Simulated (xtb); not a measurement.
## Geometry relaxation, with input and output: AlNH3SCl (part 1 of 2)

- system: AlNH3SCl
- method: GFN2-xTB, ddCOSMO solvent methanol (xtb 6.7.1)

The geometry comes from this level: PBE0-D4/def2-TZVP.

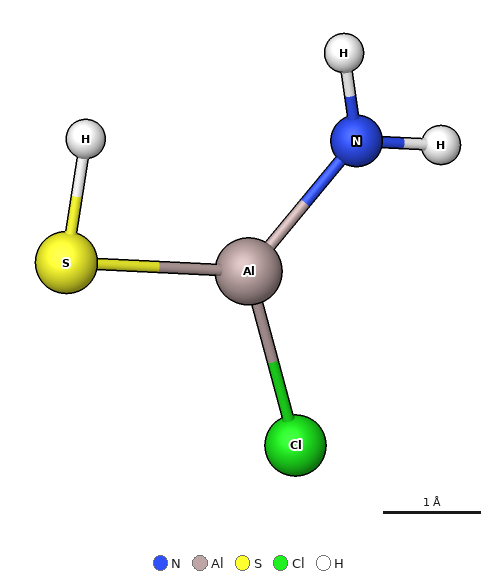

Fig. 1: The input geometry (ball-and-stick view, seen at a tilt). Sticks mark near contacts.

### Key numbers

| quantity | value |
| --- | --- |
| outcome | converged |
| electrons treated | 24 |
| total energy | −13.459939 hartree |
| dispersion energy | −0.004180 hartree |
| solvation energy | −0.021029 hartree |
| basis functions | 37 |
| HOMO | −10.58 eV |
| LUMO | −6.74 eV |
| dipole moment | 4.32 D |
| hardware | 1 thread of Arm Neoverse V2, 24 GiB of memory available, shared host |
| peak memory | 0.072 GiB |

### Input file (start.xyz)
```
7

N     -0.59880000     1.04640000     0.13810000
Al    -0.19020000    -0.60390000    -0.29290000
S      1.74240000    -1.50640000     0.12070000
Cl    -1.62220000    -1.78330000    -1.25560000
H      0.00790000     1.70150000     0.60170000
H     -1.49440000     1.46480000    -0.05380000
H      2.21650000    -0.38710000     0.69630000
```

### File xtb.inp
```
$chrg 0
$spin 0
$end
```

Run as:
```bash
xtb start.xyz -o sloppy --json --gfn 2 --cosmo methanol -I xtb.inp | tee start.out
```

### Log
```
* xtb version 6.7.1
   ID    Z sym.   atoms
    1    7 N      1
    2   13 Al     2
    3   16 S      3
    4   17 Cl     4
    5    1 H      5-7

           -------------------------------------------------
          |                Calculation Setup                |
           -------------------------------------------------

          program call               : xtb start.xyz -o sloppy --json --gfn 2 --cosmo methanol -I xtb.inp
          coordinate file            : start.xyz
          omp threads                :                     1

           -------------------------------------------------
          |                 G F N 2 - x T B                 |
           -------------------------------------------------

      * Hamiltonian:
        H0-scaling (s, p, d)           1.850000    2.230000    2.230000
        zeta-weighting                 0.500000
      * Dispersion:
        s8                             2.700000
        a1                             0.520000
        a2                             5.000000
        s9                             5.000000
      * Repulsion:
        kExp                           1.500000    1.000000
        rExp                           1.000000
      * Coulomb:
        alpha                          2.000000
        third order                    shell-resolved
        anisotropic                    true
        a3                             3.000000
        a5                             4.000000
        cn-shift                       1.200000
        cn-exp                         4.000000
        max-rad                        5.000000

      * Solvation model:               COSMO
        Solvent                        methanol
        Parameter file                 internal GFN2-xTB/ALPB+COSMO
        Dielectric constant                3.2700E+01
        Reference state                gsolv [1 M gas/solution]
        Free energy shift                  0.0000E+00 Eh       0.0000E+00 kcal/mol
        Temperature                        2.9815E+02 K
        Density                            7.9200E-01 kg/L
        Solvent mass                       3.2040E+01 g/mol
        vdW Radii scaling                  1.0000E+00
        Surface tension                    1.0000E-05 Eh       1.5569E+01 dyn/cm
        Grid points                               230 per atom

          ...................................................
          :                      SETUP                      :
          :.................................................:
          :  # basis functions                  37          :
          :  # atomic orbitals                  34          :
          :  # shells                           14          :
          :  # electrons                        24          :
          :  max. iterations                   250          :
          :  Hamiltonian                  GFN2-xTB          :
          :  restarted?                      false          :
          :  GBSA solvation                   true          :
          :  PC potential                    false          :
          :  electronic temp.          300.0000000     K    :
          :  accuracy                    1.0000000          :
          :  -> integral cutoff          0.2500000E+02      :
          :  -> integral neglect         0.1000000E-07      :
          :  -> SCF convergence          0.1000000E-05 Eh   :
          :  -> wf. convergence          0.1000000E-03 e    :
          :  Broyden damping             0.4000000          :
          :  net charge                          0          :
          :  unpaired electrons                  0          :
          ...................................................

 iter      E             dE          RMSdq      gap      omega  full diag
   1    -13.4296009 -0.134296E+02  0.165E+01    3.54       0.0  T
   2    -13.5232986 -0.936977E-01  0.750E+00    4.36       1.0  T
   3    -13.5369183 -0.136197E-01  0.444E+00    3.76       1.0  T
   4    -13.5431267 -0.620847E-02  0.950E-01    3.81       1.0  T
   5    -13.5434824 -0.355647E-03  0.520E-01    3.94       1.0  T
   6    -13.5438908 -0.408371E-03  0.348E-01    3.79       1.0  T
   7    -13.5443145 -0.423752E-03  0.156E-01    3.87       1.0  T
   8    -13.5443163 -0.175904E-05  0.845E-02    3.87       1.0  T
   9    -13.5443314 -0.151057E-04  0.650E-02    3.87       1.0  T
  10    -13.5443739 -0.425640E-04  0.396E-02    3.86       1.0  T
  11    -13.5443828 -0.885897E-05  0.147E-02    3.87       2.6  T
  12    -13.5443838 -0.103219E-05  0.261E-03    3.87      14.5  T
  13    -13.5443826  0.126796E-05  0.908E-04    3.87      41.6  T
  14    -13.5443816  0.967267E-06  0.516E-04    3.87      73.3  T
  15    -13.5443814  0.239895E-06  0.366E-04    3.87     103.2  T

   *** convergence criteria satisfied after 15 iterations ***

         #    Occupation            Energy/Eh            Energy/eV
      -------------------------------------------------------------
         1        2.0000           -1.0564745             -28.7481
       ...           ...                  ...                  ...
         6        2.0000           -0.4875376             -13.2666
         7        2.0000           -0.4492181             -12.2238
         8        2.0000           -0.4475308             -12.1779
         9        2.0000           -0.4433048             -12.0629
        10        2.0000           -0.4141322             -11.2691
        11        2.0000           -0.3987259             -10.8499
        12        2.0000           -0.3897595             -10.6059 (HOMO)
        13                         -0.2475360              -6.7358 (LUMO)
        14                         -0.1609725              -4.3803
        15                         -0.1536049              -4.1798
        16                         -0.0922949              -2.5115
        17                         -0.0584413              -1.5903
       ...                                ...                  ...
        34                          1.1492757              31.2734
      -------------------------------------------------------------
                  HL-Gap            0.1422236 Eh            3.8701 eV
             Fermi-level           -0.3186477 Eh           -8.6708 eV

 SCC (total)                   0 d,  0 h,  0 min,  0.040 sec
 SCC setup                      ...        0 min,  0.000 sec (  0.850%)
 Dispersion                     ...        0 min,  0.000 sec (  0.074%)
 classical contributions        ...        0 min,  0.000 sec (  0.015%)
 integral evaluation            ...        0 min,  0.001 sec (  1.719%)
 iterations                     ...        0 min,  0.035 sec ( 87.689%)
 molecular gradient             ...        0 min,  0.003 sec (  6.395%)
 printout                       ...        0 min,  0.001 sec (  3.229%)

         :::::::::::::::::::::::::::::::::::::::::::::::::::::
         ::                     SUMMARY                     ::
         :::::::::::::::::::::::::::::::::::::::::::::::::::::
         :: total energy             -13.458478338282 Eh    ::
         :: w/o Gsasa/hb/shift       -13.445032178211 Eh    ::
         :: gradient norm              0.025666437723 Eh/a0 ::
         :: HOMO-LUMO gap              3.870100107999 eV    ::
         ::.................................................::
         :: SCC energy               -13.544376495573 Eh    ::
         :: -> isotropic ES            0.058532473954 Eh    ::
         :: -> anisotropic ES         -0.000254522935 Eh    ::
         :: -> anisotropic XC          0.000205137446 Eh    ::
         :: -> dispersion             -0.004162977317 Eh    ::
         :: -> Gsolv                  -0.021949720154 Eh    ::
         ::    -> Gelec               -0.008503560083 Eh    ::
         ::    -> Gsasa               -0.013446160071 Eh    ::
         ::    -> Ghb                  0.000000000000 Eh    ::
         ::    -> Gshift               0.000000000000 Eh    ::
         :: repulsion energy           0.085898157291 Eh    ::
         :: add. restraining           0.000000000000 Eh    ::
         :: total charge              -0.000000000000 e     ::
         :::::::::::::::::::::::::::::::::::::::::::::::::::::

      -----------------------------------------------------------
     |                   =====================                   |
     |                        A N C O P T                        |
     |                   =====================                   |
     |               Approximate Normal Coordinate               |
     |                Rational Function Optimizer                |
      -----------------------------------------------------------

          ...................................................
          :                      SETUP                      :
          :.................................................:
          :   optimization level            sloppy          :
          :   max. optcycles                   200          :
          :   ANC micro-cycles                  20          :
          :   degrees of freedom                15          :
          :.................................................:
          :   RF solver                   davidson          :
          :   write xtbopt.log                true          :
          :   linear?                        false          :
          :   energy convergence         0.1000000E-03 Eh   :
          :   grad. convergence          0.6000000E-02 Eh/α :
          :   maximum RF displ.          1.0000000          :
          :   Hlow (freq-cutoff)         0.1000000E-01      :
          :   Hmax (freq-cutoff)         5.0000000          :
          :   S6 in model hess.         20.0000000          :
          ...................................................

generating ANC from exact Hessian ...
Using Lindh-Hessian (1995)
 Shifting diagonal of input Hessian by    9.7017016982660215E-003
 Lowest  eigenvalues of input Hessian
    0.000000    0.000000    0.000000    0.000000    0.000000    0.000000
    0.010000    0.012090    0.013268    0.013820    0.014897    0.019569
    0.024189    0.112472    0.126894    0.280131    0.332201    0.549268
 Highest eigenvalues
    0.280131    0.332201    0.549268    0.793459    1.400358    1.548485

........................................................................
.............................. CYCLE    1 ..............................
........................................................................

 iter      E             dE          RMSdq      gap      omega  full diag
   1    -13.5443815 -0.135444E+02  0.148E-04    3.87       0.0  T
   2    -13.5443815  0.246412E-07  0.971E-05    3.87     389.2  T
   3    -13.5443815  0.237740E-07  0.479E-05    3.87     789.0  T
     SCC iter.                  ...        0 min,  0.006 sec
     gradient                   ...        0 min,  0.002 sec
 * total energy  :   -13.4584784 Eh     change       -0.1048199E-06 Eh
   gradient norm :     0.0256656 Eh/α   predicted     0.0000000E+00 (-100.00%)
   displ. norm   :     0.1411102 α      lambda       -0.2003436E-02
   maximum displ.:     0.0983253 α      in ANC's #5, #2, #11, ...

........................................................................
.............................. CYCLE    2 ..............................
........................................................................

 iter      E             dE          RMSdq      gap      omega  full diag
   1    -13.5453296 -0.135453E+02  0.754E-01    3.83       0.0  T
   2    -13.5448667  0.462895E-03  0.500E-01    3.83       1.0  T
   3    -13.5447738  0.929286E-04  0.155E-01    3.84       1.0  T
   4    -13.5445901  0.183644E-03  0.780E-02    3.83       1.0  T
   5    -13.5446217 -0.315788E-04  0.343E-02    3.83       1.1  T
   6    -13.5446321 -0.104246E-04  0.162E-02    3.83       2.3  T
   7    -13.5446456 -0.135404E-04  0.103E-02    3.83       3.7  T
   8    -13.5446505 -0.486026E-05  0.745E-03    3.83       5.1  T
   9    -13.5446461  0.436998E-05  0.189E-03    3.83      20.0  T
  10    -13.5446424  0.376663E-05  0.104E-03    3.83      36.2  T
  11    -13.5446405  0.188290E-05  0.379E-04    3.83      99.8  T
  12    -13.5446410 -0.524885E-06  0.154E-04    3.83     245.2  T
  13    -13.5446411 -0.676829E-07  0.746E-05    3.83     507.0  T
     SCC iter.                  ...        0 min,  0.026 sec
     gradient                   ...        0 min,  0.003 sec
 * total energy  :   -13.4595959 Eh     change       -0.1117461E-02 Eh
   gradient norm :     0.0091807 Eh/α   predicted    -0.1021664E-02 (  -8.57%)
   displ. norm   :     0.1229921 α      lambda       -0.4107952E-03
   maximum displ.:     0.0867272 α      in ANC's #6, #2, #5, ...

........................................................................
.............................. CYCLE    3 ..............................
........................................................................

 iter      E             dE          RMSdq      gap      omega  full diag
   1    -13.5458845 -0.135459E+02  0.606E-01    3.86       0.0  T
   2    -13.5458398  0.446404E-04  0.476E-01    3.85       1.0  T
   3    -13.5456864  0.153474E-03  0.644E-02    3.84       1.0  T
   4    -13.5456397  0.466624E-04  0.365E-02    3.85       1.0  T
   5    -13.5456500 -0.102560E-04  0.106E-02    3.84       3.6  T
   6    -13.5456459  0.401661E-05  0.638E-03    3.85       5.9  T
   7    -13.5456525 -0.654675E-05  0.320E-03    3.85      11.8  T
   8    -13.5456541 -0.166644E-05  0.221E-03    3.85      17.1  T
   9    -13.5456534  0.722044E-06  0.127E-03    3.85      29.7  T
  10    -13.5456524  0.101269E-05  0.358E-04    3.85     105.7  T
  11    -13.5456521  0.353706E-06  0.110E-04    3.85     344.2  T
  12    -13.5456523 -0.223139E-06  0.768E-05    3.85     492.3  T
     SCC iter.                  ...        0 min,  0.024 sec
     gradient                   ...        0 min,  0.003 sec
 * total energy  :   -13.4598489 Eh     change       -0.2529642E-03 Eh
   gradient norm :     0.0040459 Eh/α   predicted    -0.2085043E-03 ( -17.58%)
   displ. norm   :     0.1232463 α      lambda       -0.1566997E-03
   maximum displ.:     0.1027954 α      in ANC's #2, #6, #5, ...

........................................................................
.............................. CYCLE    4 ..............................
........................................................................

 iter      E             dE          RMSdq      gap      omega  full diag
   1    -13.5453593 -0.135454E+02  0.406E-01    3.83       0.0  T
   2    -13.5453814 -0.221144E-04  0.344E-01    3.83       1.0  T
   3    -13.5454004 -0.189998E-04  0.921E-02    3.83       1.0  T
   4    -13.5453706  0.297952E-04  0.273E-02    3.84       1.4  T
   5    -13.5453804 -0.985357E-05  0.809E-03    3.83       4.7  T
   6    -13.5453805 -0.242116E-07  0.369E-03    3.84      10.3  T
   7    -13.5453815 -0.102342E-05  0.265E-03    3.84      14.3  T
   8    -13.5453834 -0.193869E-05  0.181E-03    3.84      20.9  T
   9    -13.5453847 -0.126491E-05  0.807E-04    3.83      46.8  T
  10    -13.5453843  0.386792E-06  0.141E-04    3.83     268.1  T
  11    -13.5453841  0.185355E-06  0.433E-05    3.83     873.0  T
     SCC iter.                  ...        0 min,  0.022 sec
     gradient                   ...        0 min,  0.003 sec
 * total energy  :   -13.4599394 Eh     change       -0.9052400E-04 Eh
   gradient norm :     0.0021707 Eh/α   predicted    -0.7954089E-04 ( -12.13%)
   displ. norm   :     0.0605228 α      lambda       -0.3918084E-04
   maximum displ.:     0.0526544 α      in ANC's #2, #3, #4, ...

   *** GEOMETRY OPTIMIZATION CONVERGED AFTER 4 ITERATIONS ***

------------------------------------------------------------------------
 total energy gain   :        -0.0014611 Eh       -0.9168 kcal/mol
 total RMSD          :         0.1300139 a0        0.0688 Å
 total power (kW/mol):        -0.9589990 (step)  -39.1019 (real)
```

Time and hardware: the xtb run behind this (7 atoms in its input) needed 0.17 s on one thread of Arm Neoverse V2. The machine was shared with other jobs.
